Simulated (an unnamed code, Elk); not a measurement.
## Bonding as seen by X-rays: CaV2In2

The structure of CaV2In2 used here is made up (a known structure type with other elements) and was relaxed beforehand with PBEsol. The aim is the Fourier transform of its all-electron density, F(hkl), set beside the sum over free spherical atoms that refinements use.

Program: Elk 11.2.3 (patched build). Level of theory: DFT, PBE, all-electron APW+lo, Dirac cores, scalar-relativistic bands, static density, no spin. Results are calculated unless marked as measured.

The structure was built from a prototype and need not be the compound's stable phase.

### 1. Starting point

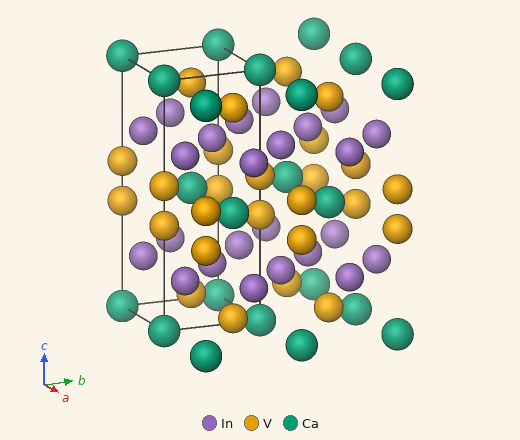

The cell as given, slightly off an axis (indium purple, vanadium orange, calcium teal). 2×2×1 cells are drawn. This picture shows the conventional cell, with its axes. Some periodic images of atoms are drawn too.

### 2. Ground state and structure factors

An all-electron density is needed, since X-rays see the cores too. Task 0 finds the density and task 195 Fourier-transforms it; tshift is off so that phases refer to the origin typed.

Input file elk.in:

```
tasks
  0
  195

xctype
  20

spinpol
  .false.

rgkmax
  7.0

gmaxvr
  14.0

lmaxo
  7

lmaxapw
  8

swidth
  0.002

tshift
  .false.

ramdisk
  .false.

hmaxvr
  5.5

maxscl
  120

epspot
  1e-06

sppath
  './'

avec
  -4.16719344772 4.16719344772 10.34081814393
  4.16719344772 -4.16719344772 10.34081814393
  4.16719344772 4.16719344772 -10.34081814393

atoms
  3
  'In.in'
  2
  0.2500000000 0.7500000000 0.5000000000   0.000000 0.000000 0.000000
  0.7500000000 0.2500000000 0.5000000000   0.000000 0.000000 0.000000
  'V.in'
  2
  0.5792118440 0.5792118440 0.0000000000   0.000000 0.000000 0.000000
  0.4207881560 0.4207881560 -0.0000000000   0.000000 0.000000 0.000000
  'Ca.in'
  1
  0.0000000000 0.0000000000 0.0000000000   0.000000 0.000000 0.000000

ngridk
  7 7 7
```

Command:

```console
OMP_NUM_THREADS=4 elk
```

Numbers of over 12 decimals in the logs are rounded to 6 here.

What it wrote:

```text
┌─────────────────────────┐
│ Elk code version 11.2.3 │
└─────────────────────────┘

All units are atomic (Hartree, Bohr, etc.)

┌─────────────────────────────────────────────────┐
│ Ground-state run starting from atomic densities │
└─────────────────────────────────────────────────┘

Lattice vectors :
  -4.167193448       4.167193448       10.34081814
   4.167193448      -4.167193448       10.34081814
   4.167193448       4.167193448      -10.34081814

Reciprocal lattice vectors :
 -0.2369411527E-16  0.7538869249      0.3038050384
  0.7538869249     -0.2369411527E-16  0.3038050384
  0.7538869249      0.7538869249     -0.9779421794E-17

Unit cell volume      :    718.2939608
Brillouin zone volume :   0.3453324502

Muffin-tin inner radius fraction :   0.1000000000E-01

Nuclei treated as point charges

Species : 1 (In)
 parameters loaded from : In.in
 name : indium
 nuclear charge    :   -49.00000000
 electronic charge :    49.00000000
 atomic mass :    209300.4102
 muffin-tin radius :    2.600000000
 number of radial points in muffin-tin :   1193
 inner part over the whole radius :   0.9943151076E-02
 number on inner part of muffin-tin    :    850
 approximate nuclear radius :   0.8768807633E-04
 number of mesh points to nuclear radius :    427
 atomic positions (lattice), magnetic fields (Cartesian) :
  1 :   0.25000000 -0.25000000  0.50000000    0.00000000  0.00000000  0.00000000
  2 :  -0.25000000  0.25000000  0.50000000    0.00000000  0.00000000  0.00000000

Species : 2 (V)
 parameters loaded from : V.in
 name : vanadium
 nuclear charge    :   -23.00000000
 electronic charge :    23.00000000
 atomic mass :    92860.67382
 muffin-tin radius :    1.613230547
 number of radial points in muffin-tin :    993
 inner part over the whole radius :   0.9874657975E-02
 number on inner part of muffin-tin    :    691
 approximate nuclear radius :   0.6897515165E-04
 number of mesh points to nuclear radius :    335
 atomic positions (lattice), magnetic fields (Cartesian) :
  1 :  -0.42078816 -0.42078816  0.00000000    0.00000000  0.00000000  0.00000000
  2 :   0.42078816  0.42078816  0.00000000    0.00000000  0.00000000  0.00000000

Species : 3 (Ca)
 parameters loaded from : Ca.in
 name : calcium
 nuclear charge    :   -20.00000000
 electronic charge :    20.00000000
 atomic mass :    73057.72475
 muffin-tin radius :    2.400000000
 number of radial points in muffin-tin :    993
 inner part over the whole radius :   0.9970789793E-02
 number on inner part of muffin-tin    :    698
 approximate nuclear radius :   0.6614485811E-04
 number of mesh points to nuclear radius :    321
 atomic positions (lattice), magnetic fields (Cartesian) :
  1 :   0.00000000  0.00000000  0.00000000    0.00000000  0.00000000  0.00000000

Total number of atoms per unit cell :    5
Total muffin-tin volume :    240.3230679
 ratio of muffin-tin to unit cell volume :   0.3345748134

Spin treatment :
 spin-unpolarised

Number of Bravais lattice symmetries :   16
Number of crystal symmetries         :   16
Crystal has inversion symmetry
Real symmetric eigensolver will be used

k-point grid :      7     7     7
k-point offset :    0.000000000       0.000000000       0.000000000
k-point set is reduced with full crystal symmetry group
Total number of k-points :       40

Muffin-tin radius times maximum |G+k| :    7.000000000
 using average radius
Maximum |G+k| for APW functions       :    3.232820004
Maximum (1/2)|G+k|²                   :    5.225562589
Maximum |G| for potential and density :    14.00000000
Constant for pseudocharge density :    9
 order of it for each species :   16  16  16
 order of it for pair densities of each species (exact exchange by exxq0 0: 17) :   14   4  12
Radial integration step length :    1

G-vector grid sizes :     54    54    54
Number of G-vectors :    33375

Maximum angular momentum used for
 APW functions            :    8
 outer part of muffin-tin :    7
 inner part of muffin-tin :    2

Total nuclear charge    :   -164.0000000
[...]
correlation                 :     -8.154551
 electron entropic           :    -0.10917624790790E-02
 total energy                :     -14347.365066946

Density of states at Fermi energy :    84.50004641
 (states/Hartree/unit cell)

Estimated indirect band gap :   0.6782253542E-03
 from k-point 16 to k-point 22
Estimated direct band gap   :   0.2967112020E-02
 at k-point 16

Charges :
 core                        :    90.00000000
 valence                     :    74.00000000
 interstitial                :    11.36458874
 muffin-tins (core leakage)
  species : 1 (In)
   atom 1                    :    47.06293429     (  0.1360224094E-03)
[...]
species : 2 (V)
[...]
species : 3 (Ca)
[...]
total in muffin-tins        :    152.6354113
 total calculated charge     :    163.9997468
 total charge                :    164.0000000
 error                       :   0.2531597394E-03

RMS change in Kohn-Sham potential (target) :   0.3841459825     (  0.1000000000E-05)
Absolute change in total energy (target)   :   0.6190197884E-01 (  0.1000000000E-03)

[... loops 3 to 16 left out ...]

┌──────────────────┐
│ Loop number : 17 │
└──────────────────┘

Energies :
 Fermi                       :     0.267402
 sum of occupied eigenvalues :     -8581.6454876814
 electron kinetic            :      14966.129194186
 core electron kinetic       :      14333.709927276
 Coulomb                     :     -28864.027385581
 Coulomb potential           :     -22965.229785617
 nuclear-nuclear             :     -1545.7635369033
 electron-nuclear            :     -31705.556278641
 Hartree                     :      4387.2924299637
 Madelung                    :     -17381.412492772
 xc potential                :     -582.54489625030
 exchange                    :     -439.09708504861
 correlation                 :     -8.156157
 electron entropic           :    -0.10683844847196E-02
 total energy                :     -14345.152502090

Density of states at Fermi energy :    78.56657315
 (states/Hartree/unit cell)

Estimated indirect band gap :   0.3752207698E-02
 from k-point 18 to k-point 26
Estimated direct band gap   :   0.6638226696E-02
 at k-point 27

Charges :
 core                        :    90.00000000
 valence                     :    74.00000000
 interstitial                :    11.55557746
 muffin-tins (core leakage)
  species : 1 (In)
[...]
species : 2 (V)
[...]
species : 3 (Ca)
[...]
total in muffin-tins        :    152.4444225
 total calculated charge     :    163.9997053
 total charge                :    164.0000000
 error                       :   0.2946543686E-03

RMS change in Kohn-Sham potential (target) :   0.1978266454E-06 (  0.1000000000E-05)
Absolute change in total energy (target)   :   0.6078280239E-04 (  0.1000000000E-03)

Convergence targets achieved

┌──────────────────┐
│ Loop number : 18 │
└──────────────────┘

Energies :
 Fermi                       :     0.267402
 sum of occupied eigenvalues :     -8581.6454832037
 electron kinetic            :      14966.129195507
 core electron kinetic       :      14333.709926338
 Coulomb                     :     -28864.027384081
 Coulomb potential           :     -22965.229783413
 nuclear-nuclear             :     -1545.7635369033
 electron-nuclear            :     -31705.556277289
 Hartree                     :      4387.2924301115
 Madelung                    :     -17381.412492375
 xc potential                :     -582.54489529813
 exchange                    :     -439.09708476209
 correlation                 :     -8.156157
 electron entropic           :    -0.10683842987932E-02
 total energy                :     -14345.152498980

Density of states at Fermi energy :    78.56655683
 (states/Hartree/unit cell)

Estimated indirect band gap :   0.3752237603E-02
 from k-point 18 to k-point 26
Estimated direct band gap   :   0.6638207367E-02
 at k-point 27

Charges :
 core                        :    90.00000000
 valence                     :    74.00000000
 interstitial                :    11.55557752
 muffin-tins (core leakage)
  species : 1 (In)
[...]
species : 2 (V)
   atom 1                    :    19.66765255     (  0.1241245540E-05)
   atom 2                    :    19.66765255     (  0.1241245540E-05)
  species : 3 (Ca)
   atom 1                    :    18.17224730     ( -0.1988057896E-06)
 total in muffin-tins        :    152.4444225
 total calculated charge     :    163.9997053
 total charge                :    164.0000000
 error                       :   0.2946544116E-03

┌──────────────────────────────┐
│ Self-consistent loop stopped │
└──────────────────────────────┘

Warning : core states of species 1 leak from the muffin-tin :   0.1292240229E-03

Wrote STATE.OUT
```

It took 48 s on 4 threads of Intel Xeon Platinum 8488C (Sapphire Rapids), shared host; peak memory 0.25 GiB; 2.4 min of CPU time.

SFACRHO.OUT:

```text

h k l indices transformed by vhmat matrix:
   1.000000000       0.000000000       0.000000000    
   0.000000000       1.000000000       0.000000000    
   0.000000000       0.000000000       1.000000000    

      h      k      l  multipl.   |H|            Re(F)            Im(F)           |F|

      0      0      0      1   0.0000000       164.00000      0.53725434E-15   164.00000    
     -1     -1      1      2  0.60761008      -51.258083      0.37524065E-13   51.258083    
      0     -1      0      8  0.81279948      -18.312243      0.64023898E-14   18.312243    
      1     -1      0      4   1.0661571      -31.645239      0.30442389E-15   31.645239    
      2      1     -2      8   1.1828030       12.067633      0.25968611E-14   12.067633    
      2      2     -2      2   1.2152202       81.908000      0.79790095E-13   81.908000    
     -1     -1      0      8   1.2271434       114.85148     -0.23400512E-14   114.85148    
      1     -1     -1      4   1.5077738       121.82551      0.41026771E-13   121.82551    
     -1     -3      2      8   1.6166172      -73.382409      0.32489392E-13   73.382409    
      2      0     -2      8   1.6255990      -43.816334     -0.92098351E-13   43.816334    
      2      3     -2      8   1.6958134       36.626669      0.41099614E-13   36.626669    
      1     -2      0     16   1.7128996      -13.992976      0.50658941E-14   13.992976    
      3      3     -3      2   1.8228302      -86.588068     -0.76303363E-13   86.588068    
      1      2     -3     16   1.9163520       9.7750947     -0.24579559E-14   9.7750947    
     -1     -3      1      8   1.9365283       69.315659      0.37505404E-13   69.315659    
      2      4     -3      8   2.1117294       51.244263      0.66376932E-13   51.244263    
     -2      2      0      4   2.1323142       104.25980     -0.43752844E-15   104.25980    
      1     -3      1      8   2.2171951      -39.383020     -0.39902407E-13   39.383020
```

Elk indexes on the primitive cell of elk.in and gives |H| = 4π sin θ/λ in inverse bohr. Below, one row stands for each form hkl of the conventional cell (m members, Friedel mates merged), F is for one primitive cell and the density is static (no thermal factor). Free-atom factors are Waasmaier and Kirfel's, and R is Σm||F|−|F'||/Σm|F|.

```csv
hkl,m,sin θ/λ (Å⁻¹),"abs F, DFT",neutral atoms,diff.
002,2,0.091,51.258,51.755,-0.497
101,8,0.122,18.312,17.946,+0.366
110,4,0.160,31.645,31.942,-0.297
103,8,0.178,12.068,12.168,-0.101
004,2,0.183,81.908,81.774,+0.134
112,8,0.184,114.852,114.884,-0.032
200,4,0.227,121.826,122.098,-0.272
114,8,0.243,73.382,73.955,-0.573
202,8,0.244,43.816,44.048,-0.232
105,8,0.255,36.627,37.156,-0.529
211,16,0.258,13.993,14.013,-0.020
006,2,0.274,86.588,87.689,-1.101
213,16,0.288,9.775,9.765,+0.010
204,8,0.291,69.316,69.324,-0.008
```

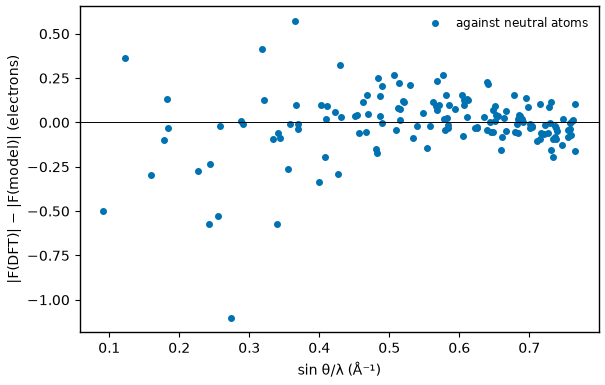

Difference between the calculated structure factors and the independent-atom ones.

### 3. The highest occupied states alone

An energy window below the Fermi level keeps the highest occupied states, to see at which angles they scatter; shallow core shells can lie inside it and anion s states outside. No new self-consistency is needed.

Changes to elk.in since step 2:

```diff
@@ -1,3 +1,2 @@
 tasks
-  0
   195
@@ -40,2 +39,5 @@
 
+wsfac
+  -0.283840 0.567400
+
 sppath
```

Command:

```console
OMP_NUM_THREADS=4 elk
```

What it wrote:

```text
┌─────────────────────────────────┐
│ Elk code version 11.2.3 started │
└─────────────────────────────────┘

Info(readinput): the functional depends on the density's gradient
 muffin-tin radial points multiplied by    2.00000
 (not where nrmtscf is given)

┌────────────────────┐
│ Current task : 195 │
└────────────────────┘
Info(checkmt): changed muffin-tin radius of species 2 (V) from   2.4000 to   1.6132

Info(sfacrho): density structure factors written to SFACRHO.OUT

 Energy window :  -0.2838400000      0.5674000000

┌──────────────────┐
│ Elk code stopped │
└──────────────────┘
```

It took 9.8 s on 4 threads; peak memory 0.17 GiB; 13 s of CPU time.

States within 15 eV below the Fermi level hold 38.00 electrons; any levels below the window count with the cores. Their amplitudes can exceed the total, where window and core parts have opposite phase:

```csv
hkl,sin θ/λ (Å⁻¹),"abs F, window","abs F, all"
002,0.091,16.513,51.258
101,0.122,4.948,18.312
110,0.160,11.073,31.645
103,0.178,0.292,12.068
004,0.183,12.323,81.908
112,0.184,15.504,114.852
200,0.227,13.319,121.826
114,0.243,10.401,73.382
202,0.244,8.229,43.816
105,0.255,1.459,36.627
```

### 4. Another functional

The difference from free atoms is small, so it is set against the change that LDA (Perdew-Wang) makes.

Changes to elk.in since step 3:

```diff
@@ -1,2 +1,3 @@
 tasks
+  0
   195
@@ -4,3 +5,3 @@
 xctype
-  20
+  3
 
@@ -39,5 +40,2 @@
 
-wsfac
-  -0.283840 0.567400
-
 sppath
```

Command:

```console
OMP_NUM_THREADS=4 elk
```

What it wrote:

```text
┌─────────────────────────┐
│ Elk code version 11.2.3 │
└─────────────────────────┘

All units are atomic (Hartree, Bohr, etc.)

┌─────────────────────────────────────────────────┐
│ Ground-state run starting from atomic densities │
└─────────────────────────────────────────────────┘

Lattice vectors :
  -4.167193448       4.167193448       10.34081814
   4.167193448      -4.167193448       10.34081814
   4.167193448       4.167193448      -10.34081814

Reciprocal lattice vectors :
 -0.2369411527E-16  0.7538869249      0.3038050384
[...]
species : 1 (In)
[...]
species : 2 (V)
[...]
atom 2                    :    19.65784927     ( -0.1739941434E-05)
  species : 3 (Ca)
   atom 1                    :    18.17909815     ( -0.3473981279E-05)
 total in muffin-tins        :    152.4809547
 total calculated charge     :    163.9997033
 total charge                :    164.0000000
 error                       :   0.2966901078E-03

┌──────────────────────────────┐
│ Self-consistent loop stopped │
└──────────────────────────────┘

Warning : core states of species 1 leak from the muffin-tin :   0.1272458954E-03

Wrote STATE.OUT
[key lines of the parts left out:]
total energy                :     -14329.397985256
```

Wall time 28 s (4 threads); peak memory 0.2 GiB.

Against the first run R = 0.04 %; the largest change is -0.073 at 220.

### 5. Basis size

A smaller basis shows how fast F responds to it; the change is likely larger than the basis error of the first run, but doesn't show convergence.

Changes to elk.in since step 4:

```diff
@@ -5,3 +5,3 @@
 xctype
-  3
+  20
 
@@ -11,3 +11,3 @@
 rgkmax
-  7.0
+  5.5
```

Command:

```console
OMP_NUM_THREADS=4 elk
```

What it wrote:

```text
┌─────────────────────────┐
│ Elk code version 11.2.3 │
└─────────────────────────┘

All units are atomic (Hartree, Bohr, etc.)

┌─────────────────────────────────────────────────┐
│ Ground-state run starting from atomic densities │
└─────────────────────────────────────────────────┘

Lattice vectors :
  -4.167193448       4.167193448       10.34081814
   4.167193448      -4.167193448       10.34081814
   4.167193448       4.167193448      -10.34081814

Reciprocal lattice vectors :
 -0.2369411527E-16  0.7538869249      0.3038050384
[...]
species : 1 (In)
[...]
species : 2 (V)
[...]
atom 2                    :    19.36178182     (  0.1245059158E-05)
  species : 3 (Ca)
   atom 1                    :    18.17781334     ( -0.1988076210E-06)
 total in muffin-tins        :    151.8091624
 total calculated charge     :    163.9994755
 total charge                :    164.0000000
 error                       :   0.5244851463E-03

┌──────────────────────────────┐
│ Self-consistent loop stopped │
└──────────────────────────────┘

Warning : core states of species 1 leak from the muffin-tin :   0.1294381722E-03

Wrote STATE.OUT
[key lines of the parts left out:]
total energy                :     -14343.977117019
```

Run time: 38 s. Hardware: 4 threads; peak memory 0.24 GiB.

Against the first run R = 0.24 %; the largest change is -0.472 at 200.

### 6. Settings against the effect

```csv
run,R against the first run (%),"R against neutral atoms, low angle (%)",wall time
"PBE, rgkmax 7",0.00,0.48,48 s
LDA (Perdew-Wang),0.04,0.50,28 s
rgkmax 5.5,0.24,0.73,38 s
```

### 7. What came out

| Property | Result |
| --- | --- |
| R against neutral atoms, sin θ/λ < 0.3 Å⁻¹ | 0.48 % |
| R against neutral atoms, 0.3 to 0.77 Å⁻¹ | 0.29 % |

**Reading.** Independent neutral atoms miss the calculated amplitudes by R = 0.48 % below 0.3 Å⁻¹ and 0.29 % from there to 0.77 Å⁻¹; by shells, 1.58 % below 0.15 Å⁻¹ (2 forms), 0.41 % 0.15 to 0.3 (12 forms), 0.36 % 0.3 to 0.45 (21 forms), 0.27 % above 0.45 (114 forms). Bonding, aspherical density and the tables' own atoms all enter these figures, and the runs don't part them. The largest change of an amplitude is -1.10 electrons, at 006. The window's part falls from 38.0 electrons at the origin to at most 2.34 between 0.45 and 0.77 Å⁻¹, where compact states inside the window still scatter. The window holds more than the 18 outer electrons of the free atoms, so shallow core shells lie inside it. Below 0.3 Å⁻¹ the changes that finished (LDA (Perdew-Wang) and rgkmax 5.5) move F by R = 0.51 % at most, against the 0.48 % that separates it from free atoms, so the difference from free atoms isn't resolved. A single amplitude moves by up to 0.47 electrons, against 1.10 for the largest difference from free atoms. The k-mesh has no finished test. These runs have no spin, though d or f shells may be open. Part of the difference isn't bonding: the tables are fits to free atoms and ions calculated by other methods than this functional. Thermal motion, anomalous dispersion and extinction are left out.

[Logs are printed without paths, hosts, clocks, repeated set-up lines and the standing remarks that a program may print on its own settings, such as how far it seeks lower states.]

[Hosts, paths, dates, database ids (printed as entryN), source tags and the programs' standing remarks are cut or masked in the printed files.]
